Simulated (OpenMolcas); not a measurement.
# A workflow on P2H2 (phosphanylidenephosphane)

Aim: the energy (UHF/STO-3G), then a single-point energy (CASSCF(2,2)/STO-3G), then the energy (CASPT2(2,2)/STO-3G), then the energy (SC-NEVPT2(2,2)/STO-3G), then a single-point energy (MRCI(2,2)/STO-3G) of P2H2 (phosphanylidenephosphane). 

The results are computed with OpenMolcas 26.06.

1 further run of the same task is left out (it didn't finish).

## 1. The molecule

The species is P2H2 (4 atoms), meant as a singlet with charge 0. SMILES: `[H]/P=P/[H]`. Geometry: relaxed at GFN2-xTB.

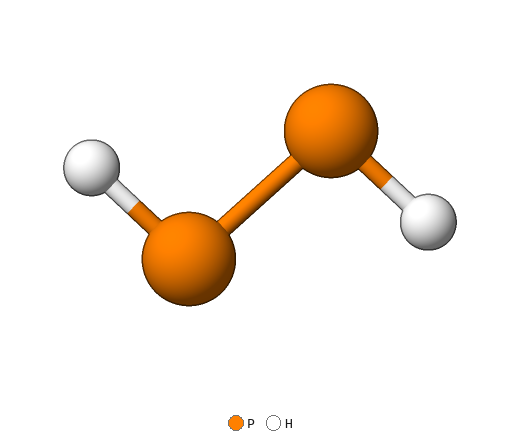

The structure, seen from a chosen angle (phosphorus orange, hydrogen white).

## 2. A single-point energy at UHF/STO-3G (run 1)

File step1.input:

```
&GATEWAY
  BasLib=$CurrDir
  Coord
  4
  angstrom
  P       -0.024370      -1.003630       0.088350
  P        0.024420       1.003540      -0.088260
  H        1.037260      -1.067570       1.003320
  H       -1.037310       1.067660      -1.003410
  Basis=STO-3G
  Group=NoSym

&SEWARD

&SCF
  UHF
  Scramble=0.25
  PrOrbitals=1 1
```

The basis set STO-3G is read from a file made from the Basis Set Exchange's data (not shown).

Run with:

```console
$ export MOLCAS_MEM=1860
$ pymolcas step1.input > step1.log
```

The program printed:

```text
--- Start Module: gateway ---
[...]
--- Stop Module: gateway /rc=_RC_ALL_IS_WELL_ ---
--- Start Module: seward ---
[...]
      Basis functions           20
--- Stop Module: seward /rc=_RC_ALL_IS_WELL_ ---
--- Start Module: scf ---
[...]
       Convergence after  22 Iterations
[...]
::    Total SCF energy                               -674.9490998592
[...]
      Total spin, S                                     0.4762114643
[...]
      Total electronic charge=   32.000000
      Total            charge=   -0.000000
[...]
      Dipole Moment (debye):
      Origin of the operator (angstrom)=    0.0000   -0.0000    0.0000
                   X=  1.6262E-04               Y= -9.8886E-05               Z=  4.3674E-05           Total=  1.9528E-04
      Quadrupole Moment (debye*angstrom):
[...]
--- Stop Module: scf /rc=_RC_ALL_IS_WELL_ ---
[...]
```

Wall time 1.5 s (1 thread of AMD EPYC 9R45 (Zen 5), shared host); peak memory 0.37 GiB.

## 3. The energy at CASSCF(2,2)/STO-3G (run 2)

File step2.input:

```
>>> EXPORT MOLCAS_PRINT=2

&GATEWAY
  BasLib = $CurrDir
  Coord
  4
  angstrom
  P       -0.024370      -1.003630       0.088350
  P        0.024420       1.003540      -0.088260
  H        1.037260      -1.067570       1.003320
  H       -1.037310       1.067660      -1.003410
  Basis = STO-3G
  Group = NoSym

&SEWARD

&RASSCF
  FileOrb = $CurrDir/step1.UnaOrb
  Spin = 1
  Nactel = 2 0 0
  Inactive = 15
  Ras2 = 2
  OrbListing = Nothing
  OrbAppear = Compact
```

The basis set STO-3G is read from a file made from the Basis Set Exchange's data (not shown).

Run with:

```console
$ export MOLCAS_MEM=1860
$ pymolcas step2.input > step2.log
```

The program printed:

```text
--- Start Module: gateway ---
[...]
--- Stop Module: gateway /rc=_RC_ALL_IS_WELL_ ---
--- Start Module: seward ---
[...]
      Basis functions           20
--- Stop Module: seward /rc=_RC_ALL_IS_WELL_ ---
--- Start Module: rasscf ---
[...]
      Number of active orbitals                  2
[...]
      Spin quantum number                      0.0
[...]
      Active orbitals                            2
[...]
      Number of CSFs                             3
[...]
      Number of root(s) required                 1
[...]
      Convergence after  5 iterations
[...]
      printout of CI-coefficients larger than  0.05 for root  1
      energy=    -674.973132
      conf/sym  11     Coeff  Weight
             1  20  -0.93718 0.87831
             3  02   0.34884 0.12169
      Natural orbitals and occupation numbers for root  1
      sym 1:   1.756624   0.243376
      ************************************************************************************************************************
      *                                                    Final results                                                     *
[...]
::    RASSCF root number  1 Total energy:   -674.97313177
[...]
      Total electronic charge=   32.000000
      Total            charge=   -0.000000
[...]
      Dipole Moment (debye):
      Origin of the operator (angstrom)=    0.0000   -0.0000    0.0000
                   X=  1.2405E-04               Y= -7.9565E-05               Z=  1.0126E-04           Total=  1.7881E-04
      Quadrupole Moment (debye*angstrom):
[...]
--- Stop Module: rasscf /rc=_RC_ALL_IS_WELL_ ---
[...]
```

Run time: 1.3 s. Hardware: 1 thread of AMD EPYC 9R45 (Zen 5), shared host; peak memory 0.37 GiB.

## 4. The energy at CASPT2(2,2)/STO-3G (run 3)

File step3.input:

```
>>> EXPORT MOLCAS_PRINT=2
&gateway
baslib=$CurrDir
coord
4
angstrom
P       -0.024370      -1.003630       0.088350
P        0.024420       1.003540      -0.088260
H        1.037260      -1.067570       1.003320
H       -1.037310       1.067660      -1.003410
basis=STO-3G
group=NoSym
&seward
&rasscf
fileorb=$CurrDir/step2.RasOrb
spin=1
nactel=2 0 0
inactive=15
ras2=2
orblisting=Nothing
orbappear=Compact
&caspt2
imaginary=0.1
frozen=10
```

The basis set STO-3G is read from a file made from the Basis Set Exchange's data (not shown).

Run with:

```console
$ export MOLCAS_MEM=1860
$ pymolcas step3.input > step3.log
```

The program printed:

```text
--- Start Module: gateway ---
[...]
--- Stop Module: gateway /rc=_RC_ALL_IS_WELL_ ---
[...]
      Basis functions           20
[...]
--- Start Module: rasscf ---
[...]
      Number of active orbitals                  2
[...]
      Spin quantum number                      0.0
[...]
      Active orbitals                            2
[...]
      Number of CSFs                             3
[...]
      Number of root(s) required                 1
[...]
      Convergence after  4 iterations
[...]
      printout of CI-coefficients larger than  0.05 for root  1
      energy=    -674.973132
      conf/sym  11     Coeff  Weight
             1  20  -0.93718 0.87831
             3  02   0.34884 0.12169
      Natural orbitals and occupation numbers for root  1
      sym 1:   1.756624   0.243376
      ************************************************************************************************************************
      *                                                    Final results                                                     *
[...]
::    RASSCF root number  1 Total energy:   -674.97313177
[...]
      Total electronic charge=   32.000000
      Total            charge=   -0.000000
[...]
      Dipole Moment (debye):
      Origin of the operator (angstrom)=    0.0000   -0.0000    0.0000
                   X=  1.1495E-04               Y= -7.8503E-05               Z=  1.1200E-04           Total=  1.7866E-04
      Quadrupole Moment (debye*angstrom):
[...]
--- Stop Module: rasscf /rc=_RC_ALL_IS_WELL_ ---
--- Start Module: caspt2 ---
[...]
      E2 (Variational):          -0.0562047253
      Total energy:            -675.0293364913
[...]
      Reference weight:           0.96708
[...]
::    CASPT2 Root  1     Total energy:   -675.02933649
[...]
--- Stop Module: caspt2 /rc=_RC_ALL_IS_WELL_ ---
[...]
```

Run time: 1.4 s. Hardware: 1 thread of AMD EPYC 9R45 (Zen 5), shared host; peak memory 0.37 GiB.

## 5. A single-point energy at SC-NEVPT2(2,2)/STO-3G (run 4)

File step4.inp:

```
&GATEWAY
 BasLib
 $CurrDir
 Coord
 4
 angstrom
 P       -0.024370      -1.003630       0.088350
 P        0.024420       1.003540      -0.088260
 H        1.037260      -1.067570       1.003320
 H       -1.037310       1.067660      -1.003410
 Basis
 STO-3G
 Group
 NoSym

&SEWARD

&RASSCF
 FileOrb
 $CurrDir/step2.RasOrb
 Spin
 1
 Nactel
 2 0 0
 Inactive
 15
 Ras2
 2
 OrbListing
 Nothing
 OrbAppear
 Compact

&CASPT2
 SC-NEVPT2
 Frozen
 10
```

The basis set STO-3G is read from a file made from the Basis Set Exchange's data (not shown).

Run with:

```console
$ export MOLCAS_MEM=1860
$ pymolcas step4.inp > step4.log
```

The program printed:

```text
--- Start Module: gateway ---
[...]
--- Stop Module: gateway /rc=_RC_ALL_IS_WELL_ ---
[...]
      Basis functions           20
[...]
--- Start Module: rasscf ---
[...]
      Number of active orbitals                  2
[...]
      Spin quantum number                      0.0
[...]
      Active orbitals                            2
[...]
      Number of CSFs                             3
[...]
      Number of root(s) required                 1
[...]
      Convergence after  4 iterations
[...]
      printout of CI-coefficients larger than  0.05 for root  1
      energy=    -674.973132
      conf/sym  11     Coeff  Weight
             1  20  -0.93718 0.87831
             3  02   0.34884 0.12169
      Natural orbitals and occupation numbers for root  1
      sym 1:   1.756624   0.243376
      ************************************************************************************************************************
      *                                                    Final results                                                     *
[...]
::    RASSCF root number  1 Total energy:   -674.97313177
[...]
      Total electronic charge=   32.000000
      Total            charge=   -0.000000
[...]
      Dipole Moment (debye):
      Origin of the operator (angstrom)=    0.0000   -0.0000    0.0000
                   X=  1.1495E-04               Y= -7.8503E-05               Z=  1.1200E-04           Total=  1.7866E-04
      Quadrupole Moment (debye*angstrom):
[...]
--- Stop Module: rasscf /rc=_RC_ALL_IS_WELL_ ---
--- Start Module: caspt2 ---
[...]
      E2 (Variational):          -0.0567093172
[...]
      E2 (Variational):          -0.0566305194
      Total energy:            -675.0297622854
[...]
      Reference weight:           0.96630
[...]
::    SC-NEVPT2 Root  1     Total energy:   -675.02976229
[...]
--- Stop Module: caspt2 /rc=_RC_ALL_IS_WELL_ ---
[...]
```

Wall time 1.4 s (1 thread of AMD EPYC 9R45 (Zen 5), shared host); peak memory 0.37 GiB.

## 6. A single-point energy at MRCI(2,2)/STO-3G (run 5)

File step5.inp:

```
&GATEWAY
  BasLib=$CurrDir
  Coord
  4
  angstrom
  P       -0.024370      -1.003630       0.088350
  P        0.024420       1.003540      -0.088260
  H        1.037260      -1.067570       1.003320
  H       -1.037310       1.067660      -1.003410
  Basis=STO-3G
  Group=NoSym

&SEWARD

&RASSCF
  FileOrb=$CurrDir/step2.RasOrb
  Spin=1
  Nactel=2 0 0
  Inactive=15
  Ras2=2
  OrbListing=Nothing
  OrbAppear=Compact

&MOTRA
  LumOrb
  Frozen=10

&GUGA
  Electrons=12
  Spin=1
  Inactive=5
  Active=2
  CIAll=1

&MRCI
  SDCI
```

The basis set STO-3G is read from a file made from the Basis Set Exchange's data (not shown).

Run with:

```console
$ export MOLCAS_MEM=1860
$ pymolcas step5.inp > step5.log
```

The program printed:

```text
--- Start Module: gateway ---
[...]
--- Stop Module: gateway /rc=_RC_ALL_IS_WELL_ ---
[...]
      Basis functions           20
[...]
      Number of active orbitals                  2
[...]
      Spin quantum number                      0.0
[...]
      Active orbitals                            2
[...]
      Number of CSFs                             3
[...]
      Number of root(s) required                 1
[...]
      Convergence after  4 iterations
[...]
      printout of CI-coefficients larger than  0.05 for root  1
      energy=    -674.973132
      conf/sym  11     Coeff  Weight
             1  20  -0.93718 0.87831
             3  02   0.34884 0.12169
      Natural orbitals and occupation numbers for root  1
      sym 1:   1.756624   0.243376
      ************************************************************************************************************************
      *                                                    Final results                                                     *
[...]
::    RASSCF root number  1 Total energy:   -674.97313177
[...]
      Dipole Moment (debye):
      Origin of the operator (angstrom)=    0.0000   -0.0000    0.0000
                   X=  1.1495E-04               Y= -7.8503E-05               Z=  1.1200E-04           Total=  1.7866E-04
      Quadrupole Moment (debye*angstrom):
[...]
--- Start Module: guga ---
[...]
--- Stop Module: guga /rc=_RC_ALL_IS_WELL_ ---
[...]
       (But an ACPF correction will be computed)
       USE THE DEFAULT ACPF G-VALUE GFAC=  0.16666666666666666
[...]
                      CI ENERGY:  -675.04856372
[...]
                ACPF CORRECTION:    -0.00396343
[...]
      Total electronic charge=   32.000000
      Total            charge=   -0.000000
[...]
     ACPF CORRECTION:     -0.00396343
[...]
  CI State   1     Total energy:   -675.04856372     QDav:     -0.00480663     QACPF:     -0.00396343
[...]
```

Run time: 1.5 s. Hardware: 1 thread of AMD EPYC 9R45 (Zen 5), shared host; peak memory 0.37 GiB.

## 7. Outcome

| quantity | value |
| --- | --- |
| run 1, UHF/STO-3G: total energy | -674.94910 Eh |
| run 1, UHF/STO-3G: dipole moment | 0.00 D |
| run 1, UHF/STO-3G: HOMO energy | -6.37 eV |
| run 1, UHF/STO-3G: LUMO energy | 6.77 eV |
| run 1, UHF/STO-3G: HOMO–LUMO gap | 13.15 eV |
| run 1, UHF/STO-3G: ⟨S²⟩ | 0.703 |
| run 2, CASSCF(2,2)/STO-3G: total energy | -674.97313 Eh |
| run 2, CASSCF(2,2)/STO-3G: dipole moment (CASSCF density) | 0.00 D |
| run 3, CASPT2(2,2)/STO-3G: total energy | -675.02934 Eh |
| run 3, CASPT2(2,2)/STO-3G: dipole moment (CASSCF density) | 0.00 D |
| run 4, SC-NEVPT2(2,2)/STO-3G: total energy | -675.02976 Eh |
| run 4, SC-NEVPT2(2,2)/STO-3G: dipole moment (CASSCF density) | 0.00 D |
| run 5, MRCI(2,2)/STO-3G: total energy | -675.04856 Eh |
| run 5, MRCI(2,2)/STO-3G: dipole moment (CASSCF density) | 0.00 D |

**Reading.** ⟨S²⟩ (run 1, UHF/STO-3G) is 0.70 where a pure singlet has 0.00: the reference is spin-contaminated. Mulliken charges (run 5, MRCI(2,2)/STO-3G) of the CASSCF density run from -0.13 on H3 to +0.13 on P1.
